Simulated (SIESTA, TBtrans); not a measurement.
# Green-function transport: 5 layers of MgO(001) between Fe (100) leads (relaxed at zero bias, lead layers held), part 3 of 5

A study of how the conductance of 5 layers of MgO(001) between Fe (100) leads (relaxed at zero bias, lead layers held) changes with the level of theory. The current runs along the third cell vector; the first and last atoms are layers of the leads.

SIESTA 5.4.2 and TBtrans 5.4.2; PBE, numerical atomic orbitals (DZP), PseudoDojo norm-conserving files converted to PSML; other levels are named step by step (the session's first sound run).

So far. Step 2 (Relaxation with the leads held): The path lists 11 of the run's 12 geometries; the energy of the last one is missing from the table. From the first geometry to the last the energy changes by -0.146 eV. Step 3 (One principal layer of the lead): SIESTA lists orbital radii in bohr. The longest on the lead's atoms, 6.58 bohr, is 3.48 Å, so two such orbitals overlap up to 6.96 Å; the nearest atoms of layers two apart are 10.23 Å apart.

### Step 4. The junction at zero bias, case PBE, DZP, periodic

This step: PBE, numerical atomic orbitals (DZP), PseudoDojo norm-conserving files converted to PSML; periodic run of the junction (SIESTA 5.4.2).

System of this step: 5 layers of MgO(001) between Fe (100) leads as built, then relaxed. The cell holds 27 atoms: 17 Fe, 5 O and 5 Mg. Cell: a = 2.866 Å, b = 2.866 Å, c = 35.908 Å, α = 90.0°, β = 90.0°, γ = 90.0°. Regions: left electrode layer, 6 atoms (6 Fe); scattering region, 15 atoms (5 Fe, 5 O and 5 Mg); right electrode layer, 6 atoms (6 Fe). The structure's axis is c.

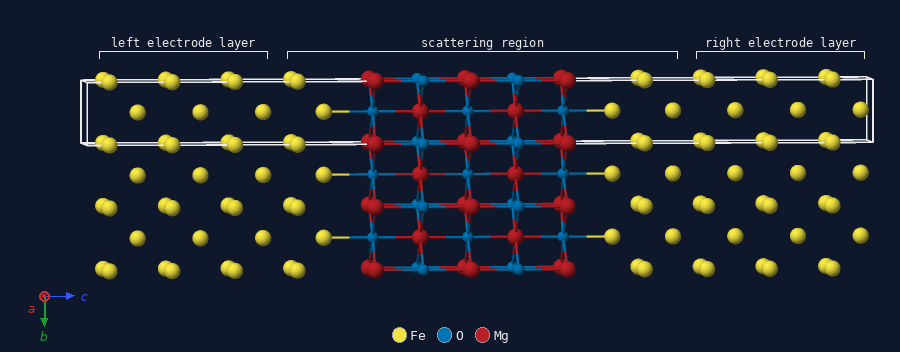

The cell of this step (iron yellow, oxygen blue, magnesium red). 1×3×1 cells are drawn. Some periodic images of atoms are drawn too.

The junction runs as a periodic cell, and its Hamiltonian is saved for the transmission.

DEV.fdf

```
SystemLabel DEV
NumberOfAtoms 27
NumberOfSpecies 3
%block ChemicalSpeciesLabel
  1 26 Fe
  2 8 O
  3 12 Mg
%endblock ChemicalSpeciesLabel
LatticeConstant 1.0 Ang
%block LatticeVectors
  2.866000 0.000000 0.000000
  0.000000 2.866000 0.000000
  0.000000 0.000000 35.908000
%endblock LatticeVectors
AtomicCoordinatesFormat Ang
%block AtomicCoordinatesAndAtomicSpecies
  0.000000 0.000000 0.716500 1
  1.433000 1.433000 2.149500 1
  0.000000 0.000000 3.582500 1
  1.433000 1.433000 5.015500 1
  0.000000 0.000000 6.448500 1
  1.433000 1.433000 7.881500 1
  -0.000000 0.000000 9.307019 1
  1.433000 1.433000 10.649820 1
  1.433000 1.433000 12.896221 2
  0.000000 0.000000 12.871091 3
  0.000000 -0.000000 15.060245 2
  1.433000 1.433000 15.069368 3
  1.433000 1.433000 17.240341 2
  -0.000000 -0.000000 17.256983 3
  0.000000 0.000000 19.418085 2
  1.433000 1.433000 19.418350 3
  1.433000 1.433000 21.590397 2
  -0.000000 0.000000 21.655456 3
  1.433000 1.433000 23.839411 1
  0.000000 0.000000 25.176895 1
  1.433000 1.433000 26.612822 1
  0.000000 0.000000 28.026500 1
  1.433000 1.433000 29.459500 1
  0.000000 0.000000 30.892500 1
  1.433000 1.433000 32.325500 1
  0.000000 0.000000 33.758500 1
  1.433000 1.433000 35.191500 1
%endblock AtomicCoordinatesAndAtomicSpecies
%block DM.InitSpin
  1 2.60
  2 2.60
  3 2.60
  4 2.60
  5 2.60
  6 2.60
  7 2.60
  8 2.60
  19 2.60
  20 2.60
  21 2.60
  22 2.60
  23 2.60
  24 2.60
  25 2.60
  26 2.60
  27 2.60
%endblock DM.InitSpin
XC.Functional GGA
XC.Authors PBE
PAO.BasisSize DZP
PAO.EnergyShift 0.01 Ry
PAO.SplitNorm 0.15
Mesh.Cutoff 300 Ry
ElectronicTemperature 300 K
Spin polarized
MaxSCFIterations 200
SCF.MustConverge true
SCF.DM.Tolerance 0.0001
SCF.H.Tolerance 0.001 eV
SCF.Mixer.Method Pulay
SCF.Mixer.Weight 0.05
SCF.Mixer.History 10
WriteMullikenPop 1
%block kgrid.MonkhorstPack
  10 0 0 0.0
  0 10 0 0.0
  0 0 2 0.0
%endblock kgrid.MonkhorstPack
%block TS.Elecs
  Left
  Right
%endblock TS.Elecs
%block TS.Elec.Left
  HS ELEC.TSHS
  DM-init bulk
  chemical-potential Left
  semi-inf-direction -A3
  electrode-position 1
  bulk true
  Eta 0.0001 eV
  Out-of-core false
  tbt.Out-of-core false
%endblock TS.Elec.Left
%block TS.Elec.Right
  HS ELEC.TSHS
  DM-init bulk
  chemical-potential Right
  semi-inf-direction +A3
  electrode-position end -1
  bulk true
  Eta 0.0001 eV
  Out-of-core false
  tbt.Out-of-core false
%endblock TS.Elec.Right
%block TS.ChemPots
  Left
  Right
%endblock TS.ChemPots
%block TS.ChemPot.Left
  mu V/2
  contour.eq
    begin
      C-Left
      T-Left
    end
%endblock TS.ChemPot.Left
%block TS.Contour.C-Left
  part circle
  from -110.0 eV + V/2 to -10 kT + V/2
  points 40
  method g-legendre
%endblock TS.Contour.C-Left
%block TS.Contour.T-Left
  part tail
  from prev to inf
  points 10
  method g-fermi
%endblock TS.Contour.T-Left
%block TS.ChemPot.Right
  mu -V/2
  contour.eq
    begin
      C-Right
      T-Right
    end
%endblock TS.ChemPot.Right
%block TS.Contour.C-Right
  part circle
  from -110.0 eV - V/2 to -10 kT - V/2
  points 40
  method g-legendre
%endblock TS.Contour.C-Right
%block TS.Contour.T-Right
  part tail
  from prev to inf
  points 10
  method g-fermi
%endblock TS.Contour.T-Right
TS.Elecs.Neglect.Principal true
TS.Contours.Eq.Pole 2.5 eV
%block TS.Contours.nEq
  neq
%endblock TS.Contours.nEq
%block TS.Contour.nEq.neq
  part line
  from -|V|/2 - 5 kT to |V|/2 + 5 kT
  delta 0.02 eV
  method mid-rule
%endblock TS.Contour.nEq.neq
Diag.ParallelOverK true
SaveElectrostaticPotential true
DM.UseSaveDM true
SolutionMethod diagon
TS.HS.Save true
```

Run with:

```console
OMP_NUM_THREADS=1 mpirun -n 4 siesta DEV.fdf > periodic.scf0.out
```

The program printed:

```text
[set-up: chosen lines alone; mixer, timer, moment and ruler lines and repeats of a warning are left out throughout]
                           *  WELCOME TO SIESTA  *
reinit: Reading from file DEV.fdf
reinit: System Label: DEV
Semicore shell(s) with  8 electrons included in the valence for Fe
Semicore shell(s) with  8 electrons included in the valence for Mg
# WARNING: This information might be incomplete!
siesta: System type = bulk
initatomlists: Number of atoms, orbitals, and projectors:     27   433   411
redata: Spin configuration                          = collinear
redata: Mesh Cutoff                                 =   300.0000 Ry
redata: Max. number of SCF Iter                     =      200
Total number of electrons:   352.000000
siesta: k-grid: Number of k-points = 116
Attempting to read DM from file... Failed...
InitMesh: MESH = 30 x 30 x 384 = 345600
InitMesh: Mesh cutoff (required, used) =   300.000   302.825 Ry
[...]
iscf     Eharris(eV)        E_KS(eV)     FreeEng(eV)     dDmax    Ef(eV) dHmax(eV)
   scf:    1   -68019.188270   -68232.486407   -68232.529190  0.609825 -2.193552 31.851063
   scf:    2   -65712.123751   -67436.993805   -67437.040957  0.539539 -2.509292291.461498
   scf:    3   -68435.843687   -68031.960006   -68032.005892  0.165959 -2.712803149.964858
   scf:    4   -68036.030626   -68034.094782   -68034.141270  0.011446 -2.725882151.420177
   scf:    5   -67767.655557   -68025.207332   -68025.243423  0.361623 -3.006897145.248214
   scf:    6   -68016.130862   -68227.450415   -68227.484562  0.404512 -3.659258 62.153708
   scf:    7   -68283.926849   -68259.877500   -68259.908746  0.056488 -3.960000 43.891547
   scf:    8   -68309.694066   -68295.622537   -68295.660809  0.125844 -4.536712 20.969375
   scf:    9   -68179.323197   -68265.431080   -68265.485061  0.209025 -4.715281 52.377741
   scf:   10   -68293.333773   -68280.772389   -68280.826079  0.064253 -4.702816 41.185542
   scf:   11   -68307.816163   -68298.419262   -68298.470795  0.105517 -4.580105 13.638115
   scf:   12   -68285.970566   -68298.113235   -68298.148910  0.090321 -4.400263 16.124560
   scf:   13   -68302.543092   -68302.240758   -68302.281825  0.036564 -4.379109  1.399332
   scf:   14   -68302.223404   -68302.251795   -68302.292315  0.010482 -4.387139  2.785967
   scf:   15   -68302.300909   -68302.295468   -68302.336638  0.006900 -4.380869  1.338844
   scf:   16   -68302.345292   -68302.333283   -68302.373710  0.009557 -4.360920  1.599747
   scf:   17   -68302.372049   -68302.358065   -68302.398614  0.009996 -4.343732  1.877006
   scf:   18   -68302.409063   -68302.387955   -68302.428769  0.002273 -4.347070  1.094569
   scf:   19   -68302.436155   -68302.413200   -68302.454112  0.004822 -4.345263  0.848172
   scf:   20   -68302.450869   -68302.434822   -68302.475617  0.004966 -4.345269  0.408064
   scf:   21   -68302.435909   -68302.435724   -68302.476482  0.000429 -4.345237  0.418149
   scf:   22   -68302.438981   -68302.437442   -68302.478015  0.000953 -4.345889  0.395473
   scf:   23   -68302.446730   -68302.442313   -68302.482647  0.002482 -4.346867  0.309679
   scf:   24   -68302.447173   -68302.444773   -68302.484837  0.001359 -4.347906  0.184408
   scf:   25   -68302.447738   -68302.446258   -68302.486067  0.001146 -4.348400  0.101603
   scf:   26   -68302.448111   -68302.447172   -68302.486745  0.000910 -4.348398  0.118148
   scf:   27   -68302.449644   -68302.448361   -68302.487584  0.001312 -4.347772  0.119766
   scf:   28   -68302.449605   -68302.449001   -68302.487991  0.001385 -4.347378  0.037917
   scf:   29   -68302.449081   -68302.449093   -68302.488014  0.000444 -4.346301  0.095674
   scf:   30   -68302.449396   -68302.449278   -68302.488129  0.000514 -4.345550  0.033415
   scf:   31   -68302.449187   -68302.449251   -68302.488127  0.000382 -4.344887  0.059206
   scf:   32   -68302.449362   -68302.449346   -68302.488157  0.000513 -4.344307  0.045984
   scf:   33   -68302.449350   -68302.449362   -68302.488188  0.000270 -4.344206  0.017561
   scf:   34   -68302.449417   -68302.449390   -68302.488196  0.000086 -4.344317  0.014872
   scf:   35   -68302.449539   -68302.449465   -68302.488227  0.000186 -4.343881  0.010667
   scf:   36   -68302.449755   -68302.449607   -68302.488255  0.000383 -4.343612  0.019041
   scf:   37   -68302.449668   -68302.449638   -68302.488276  0.000185 -4.343623  0.012078
   scf:   38   -68302.449655   -68302.449647   -68302.488286  0.000103 -4.343607  0.004325
   scf:   39   -68302.449625   -68302.449636   -68302.488291  0.000113 -4.343739  0.007023
   scf:   40   -68302.449662   -68302.449649   -68302.488296  0.000078 -4.343689  0.004615
   scf:   41   -68302.449657   -68302.449653   -68302.488298  0.000058 -4.343688  0.003186
   scf:   42   -68302.449654   -68302.449653   -68302.488298  0.000017 -4.343718  0.003952
   scf:   43   -68302.449664   -68302.449659   -68302.488300  0.000027 -4.343700  0.002476
   scf:   44   -68302.449690   -68302.449674   -68302.488304  0.000095 -4.343649  0.002437
   scf:   45   -68302.449707   -68302.449691   -68302.488307  0.000105 -4.343625  0.002332
   scf:   46   -68302.449739   -68302.449714   -68302.488311  0.000144 -4.343533  0.001607
   scf:   47   -68302.449734   -68302.449724   -68302.488312  0.000042 -4.343461  0.001609
   scf:   48   -68302.449754   -68302.449739   -68302.488313  0.000067 -4.343401  0.001358
   scf:   49   -68302.449743   -68302.449741   -68302.488314  0.000008 -4.343399  0.000918
SCF Convergence by DM+H criterion
max |DM_out - DM_in|         :     0.0000079616
max |H_out - H_in|      (eV) :     0.0009176231
SCF cycle converged after 49 iterations
[...]
siesta: E_KS(eV) =           -68302.4497
[...]
Max    0.320115    constrained
[...]
siesta: Final energy (eV):
siesta:  Band Struct. =  -12570.329321
siesta:       Kinetic =   32831.742804
siesta:       Hartree =   51820.958877
siesta:         Edftu =       0.000000
siesta:       Eso     =       0.000000
siesta:    Ext. field =       0.000000
siesta:         Exch. =   -9354.704102
siesta:         Corr. =    -540.378248
siesta:     Bulk bias =       0.000000
siesta:   Exch.-corr. =   -9895.082351
siesta:  Ion-electron = -138720.880469
siesta:       Ion-ion =   -4339.188603
siesta:       Ekinion =       0.000000
siesta: D3 dispersion =       0.000000
siesta:         Total =  -68302.449741
siesta:         Fermi =      -4.343399
siesta: Atomic forces (eV/Ang):
siesta:      1    0.000000    0.000000   -0.015109
siesta:      2   -0.000000   -0.000000    0.027585
siesta:      3    0.000000   -0.000000   -0.068093
siesta:      4    0.000000   -0.000000    0.042670
siesta:      5    0.000000   -0.000000   -0.146925
siesta:      6   -0.000000   -0.000000   -0.294443
siesta:      7   -0.000000    0.000000    0.171039
siesta:      8    0.000000    0.000000   -0.114340
siesta:      9   -0.000000   -0.000000    0.034091
siesta:     10    0.000000   -0.000000   -0.101299
siesta:     11   -0.000000   -0.000000   -0.028812
siesta:     12    0.000000   -0.000000    0.019085
siesta:     13    0.000000    0.000000    0.029347
siesta:     14   -0.000000    0.000000   -0.108152
siesta:     15   -0.000000    0.000000    0.054247
siesta:     16    0.000000   -0.000000    0.152896
siesta:     17    0.000000   -0.000000    0.040069
siesta:     18    0.000000    0.000000   -0.018120
siesta:     19    0.000000    0.000000    0.164231
siesta:     20    0.000000    0.000000   -0.076408
siesta:     21   -0.000000   -0.000000    0.078996
siesta:     22   -0.000000   -0.000000    0.320115
siesta:     23   -0.000000   -0.000000   -0.016857
siesta:     24   -0.000000   -0.000000    0.013162
siesta:     25    0.000000   -0.000000   -0.011585
siesta:     26    0.000000   -0.000000    0.028846
siesta:     27   -0.000000   -0.000000   -0.016487
siesta: ----------------------------------------
siesta:    Tot    0.000000   -0.000000    0.159747
[...]
WARNING: BASIS_ENTHALPY and BASIS_HARRIS_ENTHALPY files are deprecated. They will be removed in future releases.
[...]
Mulliken Atomic Populations:
Atom #   charge [q] valence [e]      Sz [e]  Species
     1     0.000715   15.999285    2.326787  Fe
     2    -0.001707   16.001707    2.314440  Fe
     3     0.000042   15.999958    2.344192  Fe
     4     0.000690   15.999310    2.357914  Fe
     5    -0.005377   16.005377    2.404041  Fe
     6     0.022515   15.977485    2.494339  Fe
     7    -0.102446   16.102446    2.426788  Fe
     8     0.149389   15.850611    3.025156  Fe
     9    -0.908913    6.908913    0.035136  O
    10     0.863989    9.136011   -0.063855  Mg
    11    -1.002048    7.002048    0.001953  O
    12     0.993498    9.006502    0.005473  Mg
    13    -1.006001    7.006001    0.000290  O
    14     0.998461    9.001539    0.000078  Mg
    15    -0.999880    6.999880    0.001999  O
    16     0.992613    9.007387    0.005636  Mg
    17    -0.906584    6.906584    0.036407  O
    18     0.847896    9.152104   -0.065028  Mg
    19     0.142781   15.857219    3.013640  Fe
    20    -0.094217   16.094217    2.429620  Fe
    21     0.022678   15.977322    2.488581  Fe
    22    -0.009203   16.009203    2.381871  Fe
    23     0.001928   15.998072    2.358950  Fe
    24     0.000080   15.999920    2.343909  Fe
    25    -0.000521   16.000521    2.316919  Fe
    26    -0.000004   16.000004    2.328727  Fe
    27    -0.000372   16.000372    2.302836  Fe
-------------------------------------------
 Total     0.000000               41.616799
[...]
Job completed
Job completed
```

The job ended after 15 min (4 MPI ranks of Arm Neoverse V2, shared host; peak memory 1.2 GiB).

Numbers from this step:

- free energy: -68302.4883 eV
- Fermi energy: -4.343 eV
- orbitals: 433

Mulliken moment by element, in μB:

| element | atoms | mean | spread (r.m.s.) | least | largest |
| --- | --- | --- | --- | --- | --- |
| Fe | 17 | 2.45 | 0.21 | 2.30 | 3.02 |
| O | 5 | 0.02 | 0.02 | 0.00 | 0.04 |
| Mg | 5 | -0.02 | 0.03 | -0.07 | 0.01 |

The atoms farthest from the mean of their element:

```
atom        x, y, z (Å)  Mulliken moment (μB)
 Fe8  1.43, 1.43, 10.65                  3.02
Fe19  1.43, 1.43, 23.84                  3.01
Fe27  1.43, 1.43, 35.19                  2.30
 Fe2   1.43, 1.43, 2.15                  2.31
Fe25  1.43, 1.43, 32.33                  2.32
 Fe1   0.00, 0.00, 0.72                  2.33
Fe26  0.00, 0.00, 33.76                  2.33
 Fe3   0.00, 0.00, 3.58                  2.34
```

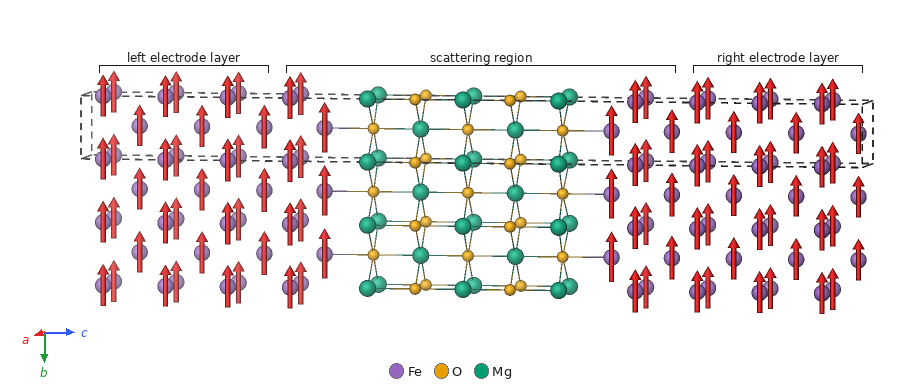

Mulliken moment as arrows, the longest 3.02 μB. Up and down stand for the sign. Arrows give size and sign along the axis of quantisation, drawn up and down the page. 1×3×1 cells are drawn. Some periodic images of atoms are drawn too.

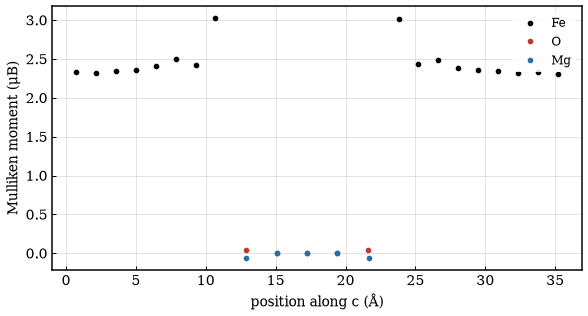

Mulliken moment along the cell.

This run is periodic; the leads' self-energies come in only at the next step.

[end of part 3 of 5]

[Logs are printed without paths, hosts, clocks, repeated set-up lines and the standing remarks that a program may print on its own settings, such as how far it seeks lower states.]

[Hosts, paths, dates, database ids (printed as entryN), source tags and the programs' standing remarks are cut or masked in the printed files.]

[The hand estimate by Mott's formula is printed only where it lies within 25 % of the full integral.]
